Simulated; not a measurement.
# GeN: which structure is lowest, part 3 of 3

2 trial structures of GeN are relaxed, then compared.

DFT PBE, scalar-relativistic, plane waves, PAW.

## Step 8: The relaxation (candidate B)

The input, input.yaml:

```yaml
crystal:
  lattice:
    - [3.0993545426, 0.0, 0.0]
    - [-1.5496772713, 2.6841197692, 0.0]
    - [0.0, 0.0, 5.5466131856]
  atoms:
    - { symbol: Ge, position: [0.0, 0.0, 0.0] }
    - { symbol: Ge, position: [0.0, 0.0, 0.5] }
    - { symbol: "N", position: [0.3333333333, 0.6666666667, 0.25] }
    - { symbol: "N", position: [0.6666666667, 0.3333333333, 0.75] }
basis:
  ecutwfc: 420
kpoints:
  mp_grid: { grid: [18, 18, 8] }
hamiltonian:
  xc: pbe
scf:
  occupations: { method: gaussian, width: 0.1 }
output:
  forces: true
  stress: true
  eigenvalues: true
relax:
  adjacent_minimum: "off"
  f_tol: 0.01
  max_steps: 80
  cell: { stress_tol: 0.05 }
```

Started as:

```
> dft run input.yaml --threads 1 --pin off --max-ram 2560MiB --backend cpu --events-out ev --progress --plain --runs-dir out
```

Log:

```text
Warning: RAYON_NUM_THREADS=1 ignored (pool sized by the plan → 1); use --threads N
Engine: dft, aarch64-unknown-linux-gnu
Pseudopotentials: kind: paw
Pseudopotential: Ge, paw, valence charge 14, recommended cutoff 420 eV (normal), Ge.paw
Pseudopotential: N, paw, valence charge 5, recommended cutoff 420 eV (normal), N.paw
Functional definition: PBE
  parameter kappa = 0.804
  parameter beta = 0.06672455060314922
  exchange = pbe_x(kappa = kappa, mu = beta*pi^2/3)
  correlation = pbe_c(beta = beta)
Crystal: 4 atoms, lattice volume = 46.142 Å³
Basis set: ecut = 420 eV, 907 PW (Γ), exchange–correlation on 48×48×80 points (8 copies of the dense FFT grid, shifted against one another)
Bands: 23, of which v1, the nominal top of the filled ones, is band 19 counted from 1 (18 counted from 0)
Symmetry: 24 space group operations
Space group: P63/mmc (ITA 194), of the structure as read, at distance tolerance 3.6e-5 Å
k-points: 185 of 2592
Non-local potential: Ge, projectors of the file, l = 0: 2, l = 1: 2, l = 2: 3, l = 3: 1
Non-local potential: N, projectors of the file, l = 0: 2, l = 1: 2, l = 2: 1
PAW form: soft (Blöchl's): semilocal exchange-correlation on the pseudo side does not see the compensation charge
PAW one-centre angular grid: Ge, 590 points (default); XC on 64 Gauss nodes
PAW one-centre angular grid: N, 110 points (default); XC on 64 Gauss nodes
Initial density: superposition of atomic densities (neutral atoms: chi_scale 0, normalization atom), corrected by the library's trained network
Initial wavefunctions: pseudopotential atomic-orbital guess
Functional: x = pbe(κ = 0.804, μ = 0.2195149727645171), c = pbe(β = 0.06672455060314922)
SCF iter   1: F=—  HF=-9354.847914 eV  |F-HF|=—  |Δ(HF+E_count)|=         —  Δρ=7.13e-3  dr2=2.35e-2  ethr=1.77e-3  ⟨swp⟩=5.0  Hψ=16727  notcnv=0
preconditioner: auto → Kerker (q_TF=auto, 2.641 Å⁻¹)  [metal: Δε(μ)=0.042 eV  Ē_g=20.193 eV  σ=0.100 eV  W_gap=0.23  n_scr=22 (ndim 8)  ℏωp=33.7 eV  f_vac=0.000  D(μ)=0.94/eV (n_scr^D=2)]
SCF iter   2: F=—  HF=-9354.842254 eV  |F-HF|=—  |Δ(HF+E_count)|=   5.66e-3  Δρ=2.40e-3  dr2=2.19e-3  ethr=6.18e-5  ⟨swp⟩=2.0  Hψ=6571  notcnv=0
SCF iter   3: F=—  HF=-9354.841988 eV  |F-HF|=—  |Δ(HF+E_count)|=   2.66e-4  Δρ=1.08e-3  dr2=5.76e-4  ethr=5.77e-6  ⟨swp⟩=2.3  Hψ=7822  notcnv=0
SCF iter   4: F=—  HF=-9354.841928 eV  |F-HF|=—  |Δ(HF+E_count)|=   6.04e-5  Δρ=4.07e-4  dr2=8.90e-5  ethr=1.51e-6  ⟨swp⟩=2.6  Hψ=8099  notcnv=0
SCF iter   5: F=—  HF=-9354.841932 eV  |F-HF|=—  |Δ(HF+E_count)|=   4.09e-6  Δρ=1.34e-4  dr2=6.68e-6  ethr=2.34e-7  ⟨swp⟩=2.0  Hψ=7540  notcnv=0
SCF iter   6: F=—  HF=-9354.841933 eV  |F-HF|=—  |Δ(HF+E_count)|=   1.31e-6  Δρ=2.32e-5  dr2=1.67e-7  ethr=1.76e-8  ⟨swp⟩=2.1  Hψ=6196  notcnv=0
SCF iter   7: F=-9354.841933 eV  HF=-9354.841933 eV  |F-HF|=1.25e-9  |Δ(HF+E_count)|=   1.29e-8  Δρ=5.73e-6  dr2=7.24e-9  ethr=2.63e-10  ⟨swp⟩=4.7  Hψ=16120  notcnv=0
SCF 1 converged in 7 iterations: F = -9354.841933 eV  dr2 = 7.24e-9
relax step   1: F+E_penalty+E_count = -9354.84193318 eV  Δ(F+E_penalty+E_count) = +0.000e0 eV  max|allowed force component| = 3.701e-17 eV/Å  Δτ_max = 0.0000 Å  P = -0.116 GPa  Ω = 46.142 Å³  (7 SCF iters, dr2 threshold 1.00e-7 eV, accepted)
Crystal: 4 atoms, lattice volume = 46.090 Å³
Initial density: handed on by an earlier stage of this run
Initial wavefunctions: those handed on with the density
iter 1 solved again at ethr=4.55e-8 eV; its pass at ethr=3.10e-3 eV (dr2=1.73e-5 eV) is discarded
SCF iter   1: F=—  HF=-9354.842048 eV  |F-HF|=—  |Δ(HF+E_count)|=         —  Δρ=3.55e-4  dr2=2.33e-5  ethr=4.55e-8  ⟨swp⟩=2.3  Hψ=20834  notcnv=0
preconditioner: auto → Kerker (q_TF=auto, 2.642 Å⁻¹)  [metal: Δε(μ)=0.005 eV  Ē_g=20.186 eV  σ=0.100 eV  W_gap=0.03  n_scr=22 (ndim 8)  ℏωp=33.7 eV  f_vac=0.000  D(μ)=0.98/eV (n_scr^D=2)]
SCF iter   2: F=—  HF=-9354.842078 eV  |F-HF|=—  |Δ(HF+E_count)|=   3.04e-5  Δρ=1.86e-4  dr2=6.18e-6  ethr=4.55e-8  ⟨swp⟩=2.0  Hψ=4859  notcnv=0
SCF iter   3: F=—  HF=-9354.842077 eV  |F-HF|=—  |Δ(HF+E_count)|=   1.61e-6  Δρ=3.91e-5  dr2=7.73e-7  ethr=1.63e-8  ⟨swp⟩=2.2  Hψ=5950  notcnv=0
SCF iter   4: F=-9354.842076 eV  HF=-9354.842076 eV  |F-HF|=1.44e-8  |Δ(HF+E_count)|=   2.11e-7  Δρ=1.50e-5  dr2=7.53e-8  ethr=4.22e-10  ⟨swp⟩=4.5  Hψ=14684  notcnv=0
SCF 2 converged in 4 iterations: F = -9354.842076 eV  dr2 = 7.53e-8
relax step   2: F+E_penalty+E_count = -9354.84207648 eV  Δ(F+E_penalty+E_count) = -1.433e-4 eV  max|allowed force component| = 1.978e-16 eV/Å  Δτ_max = 0.0000 Å  P = -0.056 GPa  Ω = 46.090 Å³  energy of the carried Pulay correction = +1.570e-4 eV  (4 SCF iters, dr2 threshold 1.61e-7 eV, rejected (line search))
Crystal: 4 atoms, lattice volume = 46.101 Å³
iter 1 solved again at ethr=9.15e-9 eV; its pass at ethr=3.10e-3 eV (dr2=3.48e-6 eV) is discarded
SCF iter   1: F=—  HF=-9354.842087 eV  |F-HF|=—  |Δ(HF+E_count)|=         —  Δρ=1.89e-4  dr2=4.91e-6  ethr=9.15e-9  ⟨swp⟩=2.5  Hψ=20928  notcnv=0
preconditioner: auto → Kerker (q_TF=auto, 2.642 Å⁻¹)  [metal: Δε(μ)=0.006 eV  Ē_g=20.187 eV  σ=0.100 eV  W_gap=0.03  n_scr=22 (ndim 8)  ℏωp=33.7 eV  f_vac=0.000  D(μ)=0.96/eV (n_scr^D=2)]
SCF iter   2: F=—  HF=-9354.842120 eV  |F-HF|=—  |Δ(HF+E_count)|=   3.35e-5  Δρ=1.02e-4  dr2=1.63e-6  ethr=9.15e-9  ⟨swp⟩=1.0  Hψ=4255  notcnv=0
SCF iter   3: F=—  HF=-9354.842120 eV  |F-HF|=—  |Δ(HF+E_count)|=   4.61e-7  Δρ=1.52e-5  dr2=1.17e-7  ethr=4.29e-9  ⟨swp⟩=2.6  Hψ=7828  notcnv=0
SCF iter   4: F=—  HF=-9354.842120 eV  |F-HF|=—  |Δ(HF+E_count)|=   6.25e-8  Δρ=8.81e-6  dr2=2.82e-8  ethr=3.08e-10  ⟨swp⟩=2.0  Hψ=7731  notcnv=0
SCF iter   5: F=—  HF=-9354.842120 eV  |F-HF|=—  |Δ(HF+E_count)|=  8.95e-10  Δρ=2.00e-6  dr2=1.18e-9  ethr=7.41e-11  ⟨swp⟩=2.7  Hψ=7486  notcnv=0
SCF iter   6: F=—  HF=-9354.842120 eV  |F-HF|=—  |Δ(HF+E_count)|=  4.64e-10  Δρ=6.04e-7  dr2=1.11e-10  ethr=3.11e-12  ⟨swp⟩=2.0  Hψ=7768  notcnv=0
SCF iter   7: F=-9354.842120 eV  HF=-9354.842120 eV  |F-HF|=7.28e-12  |Δ(HF+E_count)|=  1.51e-10  Δρ=1.99e-7  dr2=1.47e-11  ethr=1.00e-12  ⟨swp⟩=4.1  Hψ=13744  notcnv=0
SCF 3 converged in 7 iterations: F = -9354.842120 eV  dr2 = 1.47e-11
relax step   3: F+E_penalty+E_count = -9354.84211985 eV  Δ(F+E_penalty+E_count) = -1.867e-4 eV  max|allowed force component| = 7.401e-17 eV/Å  Δτ_max = 0.0000 Å  P = -0.028 GPa  Ω = 46.101 Å³  energy of the carried Pulay correction = +1.169e-4 eV  (7 SCF iters, accepted)
Initial wavefunctions: pseudopotential atomic-orbital guess (no wavefunctions were taken with the density)
iter 1 solved again at ethr=6.75e-8 eV; its pass at ethr=3.10e-3 eV (dr2=2.56e-5 eV) is discarded
SCF iter   1: F=—  HF=-9354.841964 eV  |F-HF|=—  |Δ(HF+E_count)|=         —  Δρ=7.34e-6  dr2=3.10e-9  ethr=6.75e-8  ⟨swp⟩=2.9  Hψ=27066  notcnv=0
eigensolver tolerance schedule: the retry pair's looser diagonalisation over-reported the residual by 8268.39 of it (diagonalisation noise at 0.22 of the residual, at the tolerance the schedule requests for it); recorded, not acted on — ethr = c·dr2/N_el stays at c = 1.0e-1
preconditioner: auto → Kerker (q_TF=auto, 2.642 Å⁻¹)  [metal: Δε(μ)=0.005 eV  Ē_g=20.187 eV  σ=0.100 eV  W_gap=0.03  n_scr=22 (ndim 8)  ℏωp=33.7 eV  f_vac=0.000  D(μ)=0.96/eV (n_scr^D=2)]
SCF iter   2: F=—  HF=-9354.841997 eV  |F-HF|=—  |Δ(HF+E_count)|=   3.30e-5  Δρ=3.80e-6  dr2=7.13e-10  ethr=8.16e-12  ⟨swp⟩=2.6  Hψ=8542  notcnv=0
SCF iter   3: F=—  HF=-9354.841997 eV  |F-HF|=—  |Δ(HF+E_count)|=   3.70e-9  Δρ=7.97e-7  dr2=6.86e-11  ethr=1.88e-12  ⟨swp⟩=2.0  Hψ=7779  notcnv=0
SCF iter   4: F=-9354.841997 eV  HF=-9354.841997 eV  |F-HF|=1.82e-11  |Δ(HF+E_count)|=  4.18e-11  Δρ=2.71e-7  dr2=5.24e-12  ethr=1.00e-12  ⟨swp⟩=4.1  Hψ=14720  notcnv=0
SCF 4 converged in 4 iterations: F = -9354.841997 eV  dr2 = 5.24e-12
relax step   4: F+E_penalty+E_count = -9354.84199747 eV  Δ(F+E_penalty+E_count) = +1.224e-4 eV  max|allowed force component| = 7.401e-17 eV/Å  Δτ_max = 0.0000 Å  P = -0.032 GPa  Ω = 46.101 Å³  stress off target by 3.95e-2 GPa  SCF on the basis re-selected at this cell (its energy is not comparable with the rows above)  (4 SCF iters)
basis re-selected at this cell: Δ(F+E_penalty+E_count) = +1.224e-4 eV, ΔP = -0.004 GPa vs the last step (what re-selecting the basis moved, of the pressure what is left beyond the Pulay correction that the steps carried, after the strain that the cell walked since its last selection, with what the two solves' SCF thresholds leave and, on support functions, any second-order correction that the steps lacked; it is no measure of the basis error at this ecutwfc). This SCF's stress stands 3.95e-2 GPa from its target on what of the cell is left free (relax.cell.stress_tol is 5.00e-2 GPa) and its largest allowed force component is 7.40e-17 eV/Å (relax.f_tol is 1.00e-2 eV/Å): within both
SCF converged after 4 iterations
Free energy (F): -9354.841997 eV
Harris-Foulkes:  -9354.841997 eV  (|F-HF|=1.82e-11)
Internal energy: -9354.837191 eV  (E = F + TS)
E sigma→0 (E₀):  -9354.839594 eV
Entropy (-TS):   -0.004806 eV (-1.202 meV/atom)
Fermi energy:    12.636162 eV
--- Per-component energies (eV) ---
  E_band       = -159.499957
  E_kinetic    = 475.471502
  E_local      = -4383.633542  (includes V_loc(G=0)·N_el)
  E_nonlocal   = 925.144799
  E_hartree    = 1878.151012
  E_xc         = -270.649116
  E_vxc        = -281.019304  (∫ρ·V_xc dr)
  E_paw        = -4287.296510  (= ΣΔE_a)
  E_vpaw       = -651.766529  (= ΣTr[D̂ρ^β])
  E_aug_tail   = 0.001033  (compensation charges beyond the density's cutoff)
  E_ewald      = -3692.026369
  E_smearing   = -0.004806  (= −TS)
  E_closure    = 0.000000  (closes the sum)
  Σ components = -9354.841997   (vs F -9354.841997, Δ=0.00e0)
--- Forces (eV/Å), atoms counted from 1 ---
  atom   1  Ge    -0.00000000    -0.00000000    -0.00000000
  atom   2  Ge     0.00000000    -0.00000000     0.00000000
  atom   3  N     -0.00000000    -0.00000000    -0.00000000
  atom   4  N      0.00000000     0.00000000     0.00000000
  max |Σ_I F_I| component: 4.20e-29 eV/Å
--- Stress (GPa, compression-positive) ---
       -0.028308       0.000000       0.000000
        0.000000      -0.028308       0.000000
        0.000000       0.000000      -0.039487
  P = ⅓ Tr σ = -0.0320 GPa (-0.320 kbar)
--- Band table (eV; the first three rows and the last of 185) ---
  k-point 0: bands = ["-12.7971", "-12.6924", "-12.6924", "-12.6783", "-12.6783", "-12.6745", "-12.6745", "-12.6321", "-12.6182", "-12.6182", "-5.4172", "-2.9675", "1.2803", "8.7841", "9.4164", "10.4047", "10.4047", "10.6344", "10.6344", "13.8924", "16.4421", "18.8173", "18.8173"]
  k-point 1: bands = ["-12.7907", "-12.6912", "-12.6912", "-12.6766", "-12.6766", "-12.6750", "-12.6750", "-12.6383", "-12.6207", "-12.6207", "-5.3584", "-3.1433", "1.5559", "7.9201", "10.1948", "10.4157", "10.4157", "10.6281", "10.6281", "13.8122", "16.5086", "18.8151", "18.8151"]
  k-point 2: bands = ["-12.7726", "-12.6881", "-12.6881", "-12.6765", "-12.6765", "-12.6712", "-12.6712", "-12.6560", "-12.6277", "-12.6277", "-5.1837", "-3.5612", "2.2703", "6.7501", "10.4468", "10.4468", "10.6100", "10.6100", "11.1156", "13.5702", "16.7176", "18.8242", "18.8242"]
  k-point 184: bands = ["-12.7041", "-12.7041", "-12.6833", "-12.6833", "-12.6715", "-12.6715", "-12.6512", "-12.6512", "-12.6493", "-12.6493", "-1.8072", "-1.8072", "3.3558", "3.3558", "5.5992", "5.5992", "9.7020", "9.7020", "12.3050", "12.3050", "13.8869", "13.8869", "18.8792"]
--- Relaxed structure (3 steps of the walk, 2 accepted, 1 SCFs on fresh bases) ---
  F+E_penalty+E_count = -9354.84199747 eV   max|allowed force component| = 7.401e-17 eV/Å   (the final SCF, on the basis selected at the relaxed cell)
  cell:  # Å, volume = 46.1006 Å³
    - [3.097035613767301, 4.437926791450806e-34, 0.0]
    - [-1.5485178068836505, 2.6821115179476136, -9.608393353829906e-35]
    - [0.0, -1.9855314162976986e-34, 5.549875488867966]
  atoms:
    - { symbol: Ge, position: [-5.362134793518035e-35, 6.680106964749519e-36, -9.042351423620821e-38] }
    - { symbol: Ge, position: [-5.150604150606394e-35, 4.4378332982601674e-36, 0.4999999999999999] }
    - { symbol: N, position: [0.3333333333333333, 0.6666666666666666, 0.24999999999999994] }
    - { symbol: N, position: [0.6666666666666666, 0.3333333333333333, 0.7499999999999997] }
```

Wall time 39 s (1 thread of Arm Neoverse V1, shared host); peak memory 0.44 GiB.

Step by step:

| step | energy from step 1 (eV/cell) | largest force component (eV/Å) | pressure (GPa) | volume (Å³) |
| --- | --- | --- | --- | --- |
| 1 | 0.0000 | 0.0000 | -0.12 | 46.14 |
| 2 | -0.0001 | 0.0000 | -0.06 | 46.09 |
| 3 | -0.0002 | 0.0000 | -0.03 | 46.10 |
| 4 | -0.0001 | 0.0000 | -0.03 | 46.10 |

Step 1 is the start. Step 4 repeats the geometry before it on a plane-wave basis chosen anew for that cell, so its energy need not be comparable with the rows above. Step 2 was tried and not accepted.

|  | before | after | change |
| --- | --- | --- | --- |
| a (Å) | 3.099 | 3.097 | -0.1 % |
| b (Å) | 3.099 | 3.097 | -0.1 % |
| c (Å) | 5.547 | 5.550 | +0.1 % |
| volume (Å³/atom) | 11.54 | 11.53 | -0.1 % |
| shortest distance (Å) | 2.264 | 2.263 | 0.0 % |
| space group (0.01 Å) | P6_3/mmc | P6_3/mmc | same |

The run keeps the 24 symmetry operations of the start, so it could not have lowered the symmetry.

## Step 9: Changed: eigensolver.kind davidson

The input, input.yaml:

```yaml
crystal:
  lattice:
    - [3.0970356138, 0.0, 0.0]
    - [-1.5485178069, 2.6821115179, 0.0]
    - [0.0, 0.0, 5.5498754889]
  atoms:
    - { symbol: Ge, position: [0.0, 0.0, 0.0] }
    - { symbol: Ge, position: [0.0, 0.0, 0.5] }
    - { symbol: "N", position: [0.3333333333, 0.6666666667, 0.25] }
    - { symbol: "N", position: [0.6666666667, 0.3333333333, 0.75] }
basis:
  ecutwfc: 420
kpoints:
  mp_grid: { grid: [18, 18, 8] }
hamiltonian:
  xc: pbe
scf:
  occupations: { method: gaussian, width: 0.1 }
  eigensolver: { kind: davidson }
output:
  forces: true
  eigenvalues: true
  stress: true
```

Started as:

```
> dft run input.yaml --threads 1 --pin off --max-ram 2560MiB --backend cpu --events-out ev --progress --plain --runs-dir out
```

Log, shortened:

```text
Warning: RAYON_NUM_THREADS=1 ignored (pool sized by the plan → 1); use --threads N
[...]
[... 4 set-up lines as earlier in the session ...]
[...]
Crystal: 4 atoms, lattice volume = 46.101 Å³
[...]
  atom   1  Ge    -0.00000000     0.00000000     0.00000000
  atom   2  Ge    -0.00000000    -0.00000000     0.00000000
  atom   3  N      0.00000000     0.00000000     0.00000000
  atom   4  N      0.00000000     0.00000000     0.00000000
[...]
--- Stress (GPa, compression-positive) ---
       -0.028365       0.000000       0.000000
        0.000000      -0.028365       0.000000
        0.000000       0.000000      -0.039682
  P = ⅓ Tr σ = -0.0321 GPa (-0.321 kbar)
--- Band table (eV; the first three rows and the last of 185) ---
[... band rows left out ...]
[...]
```

It took 13 s on 1 thread of Arm Neoverse V1, shared host; peak memory 0.38 GiB.

| run | ending | energy change | pressure (GPa) | gap (eV) | force (eV/Å) | cycles | time |
| --- | --- | --- | --- | --- | --- | --- | --- |
| step 8 | converged | 0 | 0.0 | 0.00 | 0.00 | - | 39 s |
| variant | converged | 0.0 meV/atom | 0.0 | 0.00 | 0.00 | 7 | 13 s |

With the changed solver the energy agrees within 0.5 meV/atom.

## Step 10: What came out

This closing draws on all 3 parts.

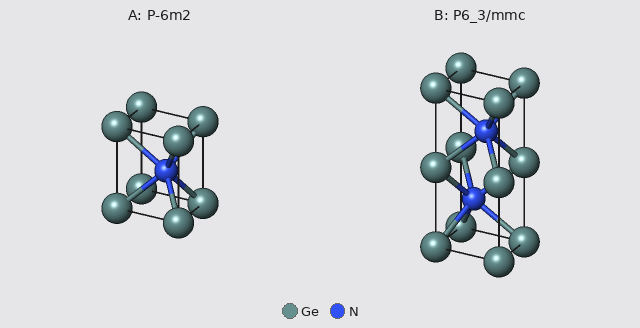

The relaxed structures, one cell each, at one scale.

Formation energies count from the elements, computed with the same settings in runs not shown here.

| candidate | start | space group at the end | atoms | volume (Å³/atom) | energy above the lowest (meV/atom) | gap on the mesh (eV) | formation energy (eV/atom) |
| --- | --- | --- | --- | --- | --- | --- | --- |
| B | nickel arsenide type (P6_3/mmc, No. 194) | P6_3/mmc | 4 | 11.53 | 0.0 | 0.00 | +0.787 |
| A | tungsten carbide type (P-6m2, No. 187) | P-6m2 | 2 | 11.27 | 113.0 | 0.00 | +0.900 |

B (P6_3/mmc) is lowest, 113 meV/atom under A. Other structures, not tried here, may lie lower. The lowest formation energy here, +0.79 eV/atom, is positive, so the elements lie lower than the structures tried; another structure of the compound can lie lower. Spin polarisation is off in the runs that give these values; a magnetic solution could lie lower.
